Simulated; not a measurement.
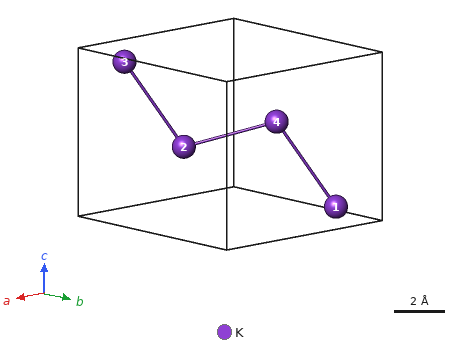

Crystalline K (built on the alpha-gallium_64 type), before the relaxation. A ball-and-stick model of the cell of the calculation, seen from a free direction.

Case: alpha-gallium type (Cmce, No. 64).

Level of theory: DFT r2SCAN, scalar-relativistic, plane waves, PAW.

Input file:
```yaml
crystal:
  lattice:
    - [3.6218532898, -6.1383696611, 0.0]
    - [3.6218532898, 6.1383696611, 0.0]
    - [0.0, 0.0, 7.2533419444]
  atoms:
    - { symbol: K, position: [0.1525, 0.8475, 0.0785] }
    - { symbol: K, position: [0.6525, 0.3475, 0.4215] }
    - { symbol: K, position: [0.8475, 0.1525, 0.9215] }
    - { symbol: K, position: [0.3475, 0.6525, 0.5785] }
basis:
  ecutwfc: 500
kpoints:
  mp_grid: { grid: [8, 8, 6] }
hamiltonian:
  xc: r2scan
scf:
  occupations: { method: gaussian, width: 0.1 }
output:
  forces: true
  stress: true
  eigenvalues: true
relax:
  adjacent_minimum: "off"
  f_tol: 0.01
  max_steps: 80
  cell: { stress_tol: 0.05 }
```

**Where does the relaxation end?**

The largest moves relative to the cell, 0.52 Å, are those of K1, K2, K3 and K4. K4 goes roughly along [1 −1 −3]. The drawn cell changes as follows: a = b 7.127 → 9.030 Å (+26.7 %), c 7.253 → 4.933 Å (−32.0 %), γ 118.9° → 129.5°; the volume changes by −3.7 %. Some distances before and after: K1–K2 5.986 → 4.576 Å, K1–K3 4.488 → 5.464 Å, K1–K3 (another image) 3.914 → 4.293 Å, K1–K4 4.346 → 4.592 Å. Among the angles between lasting bonds that change: K4–K1–K4 113.1° → 65.0°, K3–K1–K4 106.5° → 147.5°, K2–K1–K4 61.8° → 73.2°. The space group (tolerance 0.01 Å) goes from Cmce (No. 64) to Fmmm (No. 69). Over 16 accepted moves (18 points after the start) the energy falls by 0.536 eV per cell of the calculation. Largest force component: 0.019 eV/Å at the start, 0.0023 eV/Å at the end. The pressure goes from 0.23 to 0.01 GPa. At 2 points the geometry stayed and the basis and grid were re-selected for the new cell (energy shift of 8.8 meV per cell of the calculation at most each time).

Final geometry:

```
CELL_PARAMETERS angstrom
3.85402 -8.16611 0.00000
3.85402 8.16611 0.00000
0.00000 0.00000 4.93330
ATOMIC_POSITIONS crystal
K 0.13143 0.86857 0.99995
K 0.63143 0.36857 0.50005
K 0.86857 0.13143 0.00005
K 0.36857 0.63143 0.49995
```

After the run, drawn alike:

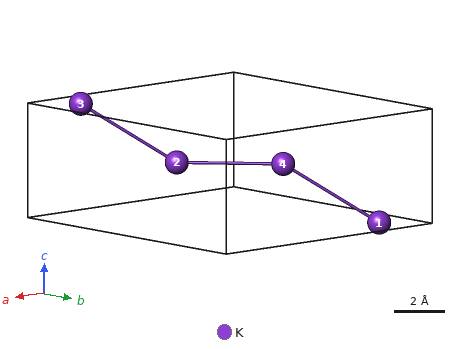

Cost: the r2SCAN cell relaxation behind this (4 atoms in its input) needed 11 min on one thread (processor not recorded). The program was a development build.
